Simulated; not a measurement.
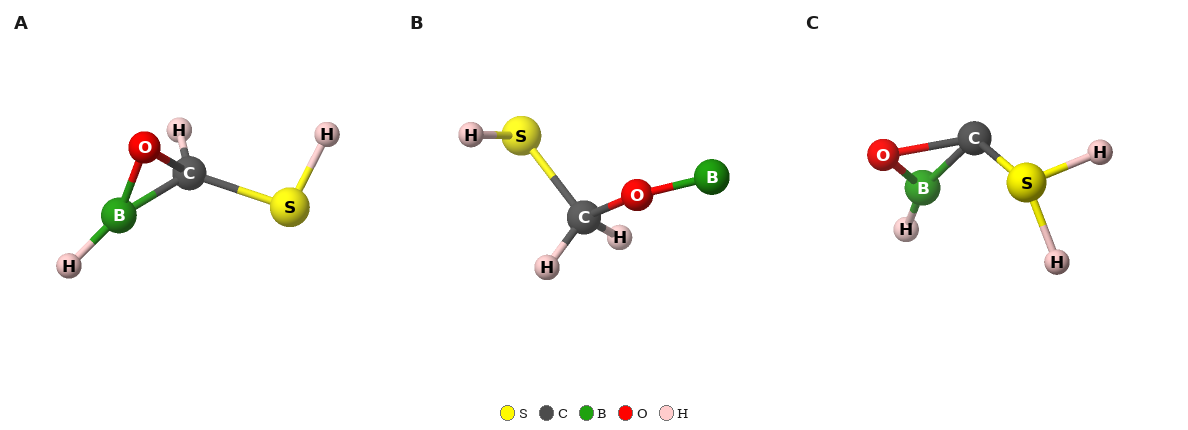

3 stationary structures of one formula. Geometries: PBE0-D4/def2-TZVP. Electronic energies: ωB97M-V/def2-TZVPP, without zero-point energy. No frequency run is at hand to confirm each as a minimum. Each is one conformer, not always the lowest.

### Which is lowest in energy, and by how much?

A is lowest (C1); B lies 88.3 kJ/mol above it (C1), C lies 303.3 kJ/mol above it (C1).

Cost: 3 timed runs behind this (wB97M-V/def2-TZVPP; inputs of 7 atoms) needed 4 to 5.5 s of wall time each, on 2 threads of Intel Xeon 6975P-C. The hosts were shared, and the program was a development build.
